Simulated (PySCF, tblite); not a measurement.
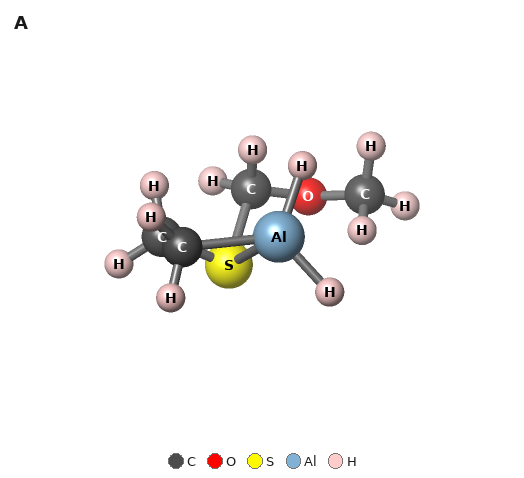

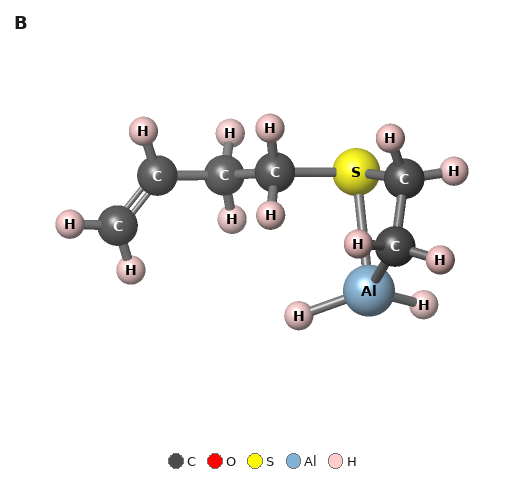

Two related species, optimised with GFN2-xTB; properties computed with PySCF 2.14.0. Both: charge 0, singlet.

Question. What are A and B?

Answer. A is C4H11AlOS, B is C6H13AlS.

Compare them. With PBE0/pcSseg-1: dipole moment (D), HOMO–LUMO gap (eV), HOMO energy (Kohn–Sham orbital) (eV), shielding of Al (ppm), Hirshfeld charge of Al (e), IAO charge of Al (e). With GFN2-xTB: mean Al–C length (Å), mean Al–H length (Å), mean Al–S length (Å).

```
                            quantity      A      B
                   dipole moment (D)   2.04   2.92
                  HOMO–LUMO gap (eV)   7.16   7.15
HOMO energy (Kohn–Sham orbital) (eV)  −7.29  −7.26
               shielding of Al (ppm)  378.7  382.6
          Hirshfeld charge of Al (e)   0.34   0.34
                IAO charge of Al (e)   0.56   0.56
                mean Al–C length (Å)  2.027  2.032
                mean Al–H length (Å)  1.556  1.555
                mean Al–S length (Å)  2.506  2.492
```

Each is one conformer, and GFN2-xTB frequency runs at these geometries show minima.

The geometry is semi-empirical. Around Al such bond lengths and angles can be off by a tenth of an ångström or more and by several degrees, and values that hang on the shape move with them.

Wall-clock times with 18 to 21 atoms in the input: PBE0/pcSseg-1 NMR shielding in PySCF (2 runs), 57 to 80 s each. They ran on one thread of Arm Neoverse N1. Each time covers all that its run computed. The hosts were shared with other jobs.
